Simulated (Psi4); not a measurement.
## GeS: single-point calculation

System: GeS (germanium sulfide (GeS)), SMILES [S+]#[Ge-].
Method: HF/STO-3G, RHF (Psi4 1.11).

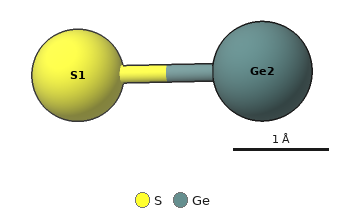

The structure as given in the input (ball-and-stick view, seen at an oblique angle; atoms are numbered from 1 in the order of the input). Sticks mark near contacts. Bond lengths as drawn: Ge–S 2.01 Å.

## Input (ges_ase.py)
```python
import numpy as np
from ase.calculators.psi4 import Psi4
from ase.io import read

a = read('ges.xyz')
calc = Psi4(atoms=a, method='hf', basis='STO-3G', memory='1600MB', num_threads=1, charge=0, multiplicity=1, label='psi4-calc')
calc.psi4.set_options({'puream': True, 'e_convergence': 1e-09, 'd_convergence': 1e-08, 'scf_type': 'pk'})
a.calc = calc

print(f'energy: {a.get_potential_energy():.6f} eV')
```

## File ges.xyz
```
2
GeS
S      0.000000     0.000000     0.000000
Ge     0.000000     0.000000     2.012086
```

Machine: 1 thread of Intel Xeon (Granite Rapids), 16 GiB of memory available, shared host.

Launched with:
```bash
python ges_ase.py
```

## What the program printed
```
=> Loading Basis Set <=

    Name: STO-3G
    Role: ORBITAL
    Keyword: BASIS

         ---------------------------------------------------------
                                   SCF
                              RHF Reference
                        1 Threads,   1525 MiB Core
         ---------------------------------------------------------

  ==> Geometry <==

    Molecular point group: c1
    Full point group: C_inf_v

    Geometry (in Angstrom), charge = 0, multiplicity = 1:

       Center              X                  Y                   Z               Mass
    ------------   -----------------  -----------------  -----------------  -----------------
         S            0.000000000000     0.000000000000    -1.404582146376    31.972071174400
         GE           0.000000000000     0.000000000000     0.607503853624    73.921177761000

  Running in c1 symmetry.

  Rotational constants: A = ************  B =      0.18657  C =      0.18657 [cm^-1]
  Rotational constants: A = ************  B =   5593.10207  C =   5593.10207 [MHz]
  Nuclear repulsion =  134.655641887593276

  Charge       = 0
  Multiplicity = 1
  Electrons    = 48
  Nalpha       = 24
  Nbeta        = 24

  ==> Algorithm <==

  SCF Algorithm Type is PK.
  DIIS enabled.
  MOM disabled.
  Fractional occupation disabled.
  Guess Type is SAD.
  Energy threshold   = 1.00e-09
  Density threshold  = 1.00e-08
  Integral threshold = 1.00e-12

  ==> Primary Basis <==

  Basis Set: STO-3G
    Blend: STO-3G
    Number of shells: 13
    Number of basis functions: 27
    Number of Cartesian functions: 28
    Spherical Harmonics?: true
    Max angular momentum: 2

  ==> Integral Setup <==

  Using in-core PK algorithm.
   Calculation information:
      Number of atoms:                   2
      Number of AO shells:              13
      Number of primitives:             39
      Number of atomic orbitals:        28
      Number of basis functions:        27

      Integral cutoff                 1.00e-12
      Number of threads:                 1

  Performing in-core PK
  Using 143262 doubles for integral storage.
  We computed 3335 shell quartets total.
  Whereas there are 4186 unique shell quartets.

  ==> DiskJK: Disk-Based J/K Matrices <==

    J tasked:                  Yes
    K tasked:                  Yes
    wK tasked:                  No
    Memory [MiB]:             1144
    Schwarz Cutoff:          1E-12

  Minimum eigenvalue in the overlap matrix is 3.1156815575E-01.
  Reciprocal condition number of the overlap matrix is 1.7472563737E-01.
    Using symmetric orthogonalization.

  ==> Pre-Iterations <==

  SCF Guess: Superposition of Atomic Densities via on-the-fly atomic UHF (no occupation information).

   -------------------------
    Irrep   Nso     Nmo
   -------------------------
     A         27      27
   -------------------------
    Total      27      27
   -------------------------

  ==> Iterations <==

                        Total Energy        Delta E     RMS |[F,P]|

   @RHF iter SAD: -2441.60665697930563   -2.44161e+03   0.00000e+00
   @RHF iter   1: -2443.63488064017974   -2.02822e+00   4.11283e-02 DIIS/ADIIS
   @RHF iter   2: -2444.38506082151798   -7.50180e-01   2.11405e-02 DIIS/ADIIS
   @RHF iter   3: -2444.90107580007952   -5.16015e-01   1.97095e-03 DIIS/ADIIS
   @RHF iter   4: -2444.90658070542304   -5.50491e-03   8.13943e-04 DIIS/ADIIS
   @RHF iter   5: -2444.90725183986342   -6.71134e-04   4.66019e-04 DIIS/ADIIS
   @RHF iter   6: -2444.90746035029588   -2.08510e-04   1.42910e-05 DIIS
   @RHF iter   7: -2444.90746062642393   -2.76128e-07   4.81403e-06 DIIS
   @RHF iter   8: -2444.90746064454333   -1.81194e-08   1.44160e-06 DIIS
   @RHF iter   9: -2444.90746064598625   -1.44291e-09   6.15103e-07 DIIS
   @RHF iter  10: -2444.90746064623499   -2.48747e-10   8.60900e-09 DIIS
  Energy and wave function converged.

  ==> Post-Iterations <==

    Orbital Energies [Eh]
    ---------------------

    Doubly Occupied:

       1A   -400.457570     2A    -90.620729     3A    -50.307527
       4A    -45.370442     5A    -45.370442     6A    -45.369214
       7A     -8.544809     8A     -6.416608     9A     -6.175783
      10A     -6.173057    11A     -6.173057    12A     -4.456091
      13A     -4.456091    14A     -4.453374    15A     -0.824987
      16A     -0.593216    17A     -0.593216    18A     -0.589018
      19A     -0.589018    20A     -0.579587    21A     -0.446204
      22A     -0.240364    23A     -0.236245    24A     -0.236245

    Virtual:

      25A      0.198995    26A      0.198995    27A      0.517977

    Final Occupation by Irrep:
              A
    DOCC [    24 ]
    NA   [    24 ]
    NB   [    24 ]

  @RHF Final Energy: -2444.90746064623499

   => Energetics <=

    Nuclear Repulsion Energy =            134.6556418875932764
    One-Electron Energy =               -3700.5804147705707692
    Two-Electron Energy =                1121.0173122367425549
    Total Energy =                      -2444.9074606462345400

Computation Completed

Properties will be evaluated at   0.000000,   0.000000,   0.000000 [a0]

Properties computed using the SCF density matrix

 Multipole Moments:

 ------------------------------------------------------------------------------------
     Multipole            Electronic (a.u.)      Nuclear  (a.u.)        Total (a.u.)
 ------------------------------------------------------------------------------------

 L = 1.  Multiply by 2.5417464519 to convert [e a0] to [Debye]
 Dipole X            :          0.0000000            0.0000000            0.0000000
 Dipole Y            :          0.0000000            0.0000000            0.0000000
 Dipole Z            :          6.2257233           -5.7319003            0.4938230
 Magnitude           :                                                    0.4938230

 ------------------------------------------------------------------------------------

	total time  =          0 seconds =       0.00 minutes
```

## Standard output
```
energy: -66529.320706 eV
```

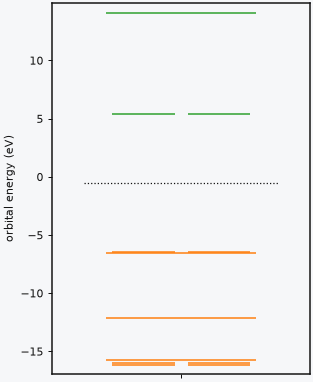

Orbital energies near the frontier; the dotted line parts filled from empty levels, and levels within 0.02 eV of each other stand side by side. Highest filled −6.43 eV, lowest empty 5.41 eV, 11.84 eV apart.

## Results in brief

```json
{"quantity": "outcome", "value": "converged"}
{"quantity": "total energy", "value": "−2444.907461 hartree"}
{"quantity": "basis functions", "value": "27"}
{"quantity": "HOMO", "value": "−6.43 eV"}
{"quantity": "LUMO", "value": "5.41 eV"}
{"quantity": "dipole moment", "value": "1.26 D"}
{"quantity": "wall time", "value": "1.2 s"}
{"quantity": "peak memory", "value": "0.23 GiB"}
```
